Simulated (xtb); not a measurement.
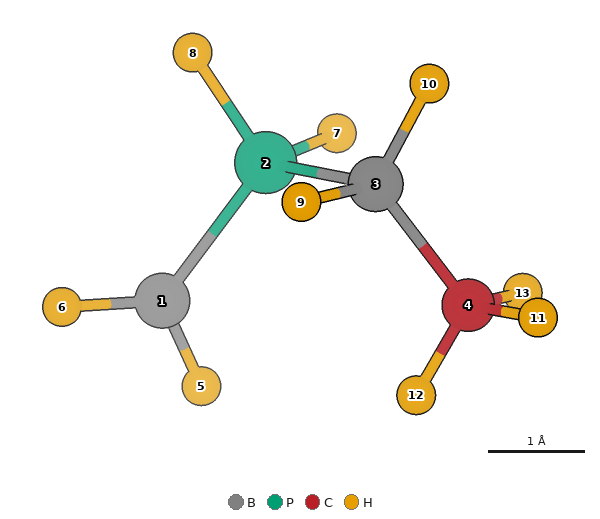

*The structure as given in the input (ball-and-stick view, seen at a tilt; atoms are numbered from 1 in the order of the input).*

Bond lengths as drawn: B–C 1.63 Å, B–H 1.17 to 1.19 Å, B–P 1.84 to 1.98 Å, C–H 1.09 Å and H–P 1.38 Å.

## Molecular dynamics of CH9B2P (part 1 of 2)

System: CH9B2P, SMILES B[PH2+][BH2-]C.
Method: GFN2-xTB (xtb 6.7.1).

The geometry was optimised with GFN2-xTB.

## Input file (coord)
```
$coord
     -3.382817632954      1.872699692243      0.888152381313  b
     -0.108678149427      2.318297112430     -0.164443967365  p
      2.137507014087     -0.571188618429      0.636875498521  b
      0.997699804757     -2.971669920019     -0.902911142346  c
     -4.816817405365      0.813432610345     -0.412243754087  h
     -3.951152764935      2.458514790877      2.938486329271  h
     -0.066556154109      2.897365888799     -2.710906612082  h
      0.823353672499      4.567354659653      0.779171875706  h
      2.006908041614     -0.756570751255      2.882626025027  h
      4.154808549386      0.137817726269     -0.081277120620  h
      2.236812121936     -4.601256346329     -0.697592398906  h
     -0.861261578559     -3.551626867667     -0.228845833692  h
      0.830156686548     -2.613132182394     -2.927091280739  h
$end
```

## File xcontrol
```
$md
   temp=300
   time=0.2
   step=0.5
   dump=20
   hmass=1
   shake=0
   nvt=false
$end
```

Launch command:
```bash
xtb coord --md --input xcontrol -u 0 > coord.out
```

## The program's output
```
* xtb version 6.7.1
   ID    Z sym.   atoms
    1    5 b      1, 3
    2   15 p      2
    3    6 c      4
    4    1 h      5-13

           -------------------------------------------------
          |                Calculation Setup                |
           -------------------------------------------------

          program call               : xtb coord --md --input xcontrol -u 0
          coordinate file            : coord
          omp threads                :                     1

           -------------------------------------------------
          |                 G F N 2 - x T B                 |
           -------------------------------------------------

      * Hamiltonian:
        H0-scaling (s, p, d)           1.850000    2.230000    2.230000
        zeta-weighting                 0.500000
      * Dispersion:
        s8                             2.700000
        a1                             0.520000
        a2                             5.000000
        s9                             5.000000
      * Repulsion:
        kExp                           1.500000    1.000000
        rExp                           1.000000
      * Coulomb:
        alpha                          2.000000
        third order                    shell-resolved
        anisotropic                    true
        a3                             3.000000
        a5                             4.000000
        cn-shift                       1.200000
        cn-exp                         4.000000
        max-rad                        5.000000

          ...................................................
          :                      SETUP                      :
          :.................................................:
          :  # basis functions                  31          :
          :  # atomic orbitals                  30          :
          :  # shells                           18          :
          :  # electrons                        24          :
          :  max. iterations                   250          :
          :  Hamiltonian                  GFN2-xTB          :
          :  restarted?                      false          :
          :  GBSA solvation                  false          :
          :  PC potential                    false          :
          :  electronic temp.          300.0000000     K    :
          :  accuracy                    1.0000000          :
          :  -> integral cutoff          0.2500000E+02      :
          :  -> integral neglect         0.1000000E-07      :
          :  -> SCF convergence          0.1000000E-05 Eh   :
          :  -> wf. convergence          0.1000000E-03 e    :
          :  Broyden damping             0.4000000          :
          :  net charge                          0          :
          :  unpaired electrons                  0          :
          ...................................................

 iter      E             dE          RMSdq      gap      omega  full diag
   1    -11.4531133 -0.114531E+02  0.976E+00    4.42       0.0  T
   2    -11.7829767 -0.329863E+00  0.665E+00    1.42       1.0  T
   3    -11.8039648 -0.209882E-01  0.374E+00    2.88       1.0  T
   4    -11.7465569  0.574079E-01  0.239E+00    0.97       1.0  T
   5    -11.8249882 -0.784313E-01  0.704E-01    2.20       1.0  T
   6    -11.8245251  0.463137E-03  0.559E-01    2.30       1.0  T
   7    -11.8270827 -0.255763E-02  0.181E-01    2.12       1.0  T
   8    -11.8272706 -0.187867E-03  0.507E-02    2.14       1.0  T
   9    -11.8272774 -0.679423E-05  0.215E-02    2.13       1.3  T
  10    -11.8272778 -0.465216E-06  0.574E-03    2.12       4.8  T
  11    -11.8272780 -0.130335E-06  0.879E-04    2.12      31.6  T
  12    -11.8272780  0.854051E-09  0.916E-04    2.12      30.3  T

   *** convergence criteria satisfied after 12 iterations ***

         #    Occupation            Energy/Eh            Energy/eV
      -------------------------------------------------------------
         1        2.0000           -0.6709406             -18.2572
       ...           ...                  ...                  ...
         6        2.0000           -0.4583732             -12.4730
         7        2.0000           -0.4575331             -12.4501
         8        2.0000           -0.4390147             -11.9462
         9        2.0000           -0.4361644             -11.8686
        10        2.0000           -0.3925032             -10.6806
        11        2.0000           -0.3798391             -10.3359
        12        2.0000           -0.3782904             -10.2938 (HOMO)
        13                         -0.3003056              -8.1717 (LUMO)
        14                         -0.1742351              -4.7412
        15                         -0.1149698              -3.1285
        16                         -0.0822475              -2.2381
        17                          0.0199927               0.5440
       ...                                ...                  ...
        30                          1.1116526              30.2496
      -------------------------------------------------------------
                  HL-Gap            0.0779847 Eh            2.1221 eV
             Fermi-level           -0.3392980 Eh           -9.2328 eV

 SCC (total)                   0 d,  0 h,  0 min,  0.008 sec
 SCC setup                      ...        0 min,  0.000 sec (  1.603%)
 Dispersion                     ...        0 min,  0.000 sec (  0.849%)
 classical contributions        ...        0 min,  0.000 sec (  0.318%)
 integral evaluation            ...        0 min,  0.001 sec ( 15.975%)
 iterations                     ...        0 min,  0.004 sec ( 48.220%)
 molecular gradient             ...        0 min,  0.002 sec ( 30.788%)
 printout                       ...        0 min,  0.000 sec (  2.075%)

         :::::::::::::::::::::::::::::::::::::::::::::::::::::
         ::                     SUMMARY                     ::
         :::::::::::::::::::::::::::::::::::::::::::::::::::::
         :: total energy             -11.687946043813 Eh    ::
         :: gradient norm              0.000053351022 Eh/a0 ::
         :: HOMO-LUMO gap              2.122072898676 eV    ::
         ::.................................................::
         :: SCC energy               -11.827264690824 Eh    ::
         :: -> isotropic ES            0.053535350648 Eh    ::
         :: -> anisotropic ES          0.007772672371 Eh    ::
         :: -> anisotropic XC          0.003849304932 Eh    ::
         :: -> dispersion             -0.007581253549 Eh    ::
         :: repulsion energy           0.139318647011 Eh    ::
         :: add. restraining           0.000000000000 Eh    ::
         :: total charge              -0.000000000000 e     ::
         :::::::::::::::::::::::::::::::::::::::::::::::::::::

           -------------------------------------------------
          |                Property Printout                |
           -------------------------------------------------

    * Orbital Energies and Occupations

         #    Occupation            Energy/Eh            Energy/eV
      -------------------------------------------------------------
         1        2.0000           -0.6709406             -18.2572
         2        2.0000           -0.5435544             -14.7909
         3        2.0000           -0.5264747             -14.3261
         4        2.0000           -0.4941403             -13.4462
         5        2.0000           -0.4787160             -13.0265
         6        2.0000           -0.4583732             -12.4730
         7        2.0000           -0.4575331             -12.4501
         8        2.0000           -0.4390147             -11.9462
         9        2.0000           -0.4361644             -11.8686
        10        2.0000           -0.3925032             -10.6806
        11        2.0000           -0.3798391             -10.3359
        12        2.0000           -0.3782904             -10.2938 (HOMO)
        13                         -0.3003056              -8.1717 (LUMO)
        14                         -0.1742351              -4.7412
        15                         -0.1149698              -3.1285
        16                         -0.0822475              -2.2381
        17                          0.0199927               0.5440
        18                          0.0383592               1.0438
        19                          0.1347087               3.6656
        20                          0.2077239               5.6525
        21                          0.2179514               5.9308
        22                          0.2548394               6.9345
        23                          0.2627995               7.1511
       ...                                ...                  ...
        30                          1.1116526              30.2496
      -------------------------------------------------------------
                  HL-Gap            0.0779847 Eh            2.1221 eV
             Fermi-level           -0.3392980 Eh           -9.2328 eV

     #   Z          covCN         q      C6AA      α(0)
     1   5 b        2.836     0.229    17.834     7.053
     2  15 p        3.889     0.022   159.225    22.667
     3   5 b        3.695     0.168    19.700     7.186
     4   6 c        3.698    -0.173    24.049     7.014
     5   1 h        0.940    -0.057     4.258     3.226
     6   1 h        0.940    -0.057     4.259     3.226
     7   1 h        0.977     0.051     2.301     2.370
     8   1 h        0.977     0.050     2.309     2.375
     9   1 h        0.929    -0.132     6.845     4.091
    10   1 h        0.930    -0.116     6.163     3.882
    11   1 h        0.925     0.016     2.789     2.612
    12   1 h        0.924    -0.003     3.116     2.760
    13   1 h        0.924     0.001     3.040     2.727

 Mol. C6AA /au·bohr⁶  :       1893.750193
 Mol. C8AA /au·bohr⁸  :      55208.781126
 Mol. α(0) /au        :         71.189578

Wiberg/Mayer (AO) data.
largest (>0.10) Wiberg bond orders for each atom
```

Time and hardware: the xtb run behind this (13 atoms in its input) needed 2.7 s (wall time) on one thread of Intel Xeon at 2.7 GHz. The host was shared with other jobs, which can slow a run.
